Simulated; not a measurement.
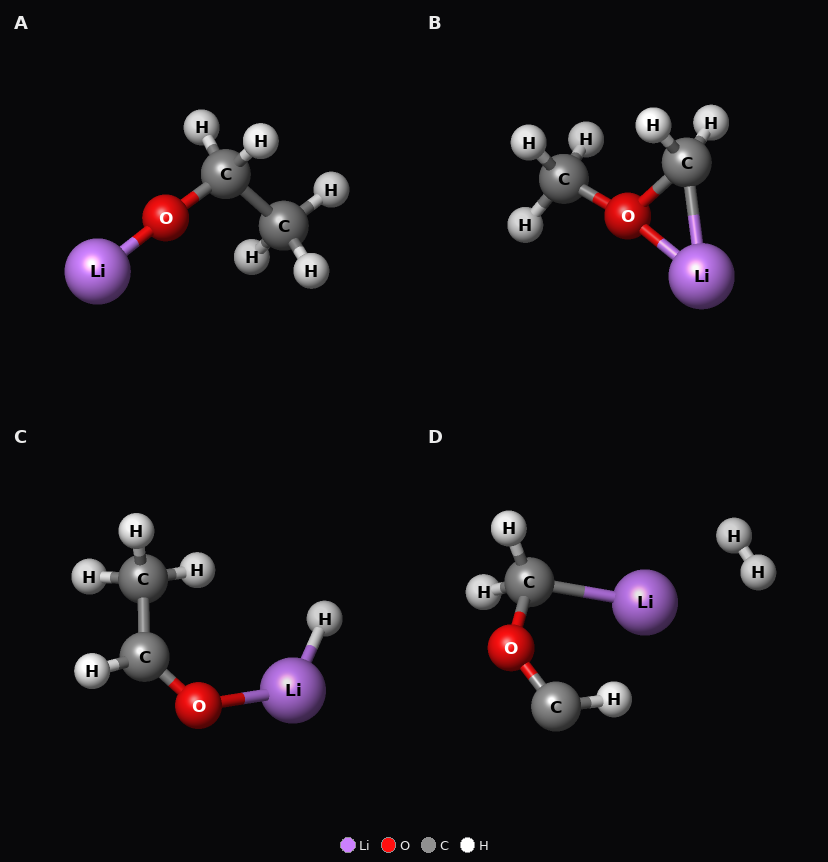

4 stationary structures of one formula. Geometries: PBE0-D4/def2-TZVP. Electronic energies: PBE-D4/def2-TZVPP, without zero-point energy. No frequency run is at hand to confirm each as a minimum. Each is one conformer, not always the lowest.

**Rank them by energy, lowest first.**

A is lowest; C lies 1.467 eV above it, B lies 2.016 eV above it, D lies 5.395 eV above it.

Timing: 4 timed runs behind this (PBE-D4/def2-TZVPP; inputs of 9 atoms) took 1.5 to 2.3 s of wall time each, on 2 threads of Arm Neoverse V1 or Arm Neoverse V2. The hosts were shared, so the times are rough. The program was a development build.
